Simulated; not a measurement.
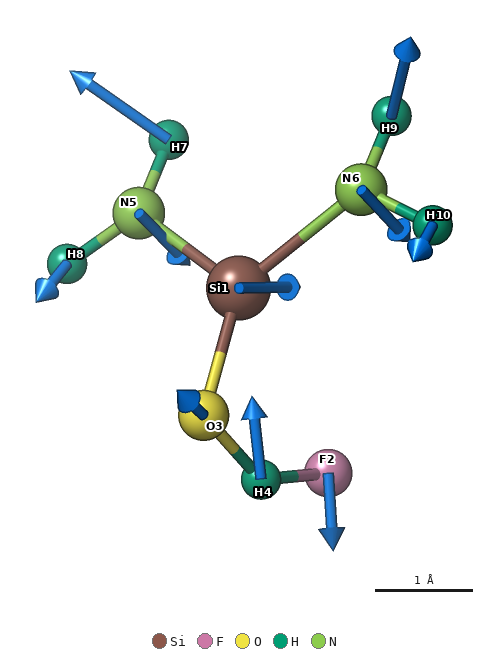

A constrained relaxation of SiN$_{2}$H$_{5}$OF. The starting structure is drawn; blue arrows show the displacements, 20 times their true length. The two geometries are superimposed by the best rigid fit.

A ball-and-stick model, seen at a tilt.

The reaction that was planned forms F2–H4 and breaks Si1–F2, O3–H4 (atoms numbered from 1 in input order).

Method: RKS PBE0-D4/def2-SVP. Set-up: held fixed: the distance between atoms 2 (F) and 4 (H), the distance between atoms 1 (Si) and 2 (F), the distance between atoms 3 (O) and 4 (H), counting from 1; force threshold 0.04 eV/Å; at most 150 steps.

**What happened in the run?**

The atom that moves furthest after the best rigid fit is H7 (0.063 Å). Largest moves by element: H 0.063 Å, Si 0.058 Å, N 0.051 Å, F 0.041 Å, O 0.027 Å. Some distances before and after: Si1–O3 1.553 → 1.586 Å, Si1–N5 1.694 → 1.676 Å, N5–H7 1.005 → 1.012 Å. Bond angles that change, for instance: Si1–O3–H4 92.9° → 88.4°, Si1–N5–H7 122.1° → 124.5°. The energy falls by 1.77 kcal/mol in 3 accepted moves (4 points after the start). The largest force component left free by the constraints goes from 1.7 to 0.032 eV/Å. The line search rejected the trial step at point 3 of the run, counted from 0.

Time and hardware: the PBE0-D4/def2-SVP run behind this (10 atoms in its input) took 9 s of wall time on 4 threads of Arm Neoverse V1. Launch command: `dft run in.yaml --threads 4 --pin off --events-out ev --progress --plain --max-ram 9574MiB`. The host was shared with other jobs. The program was a development build.
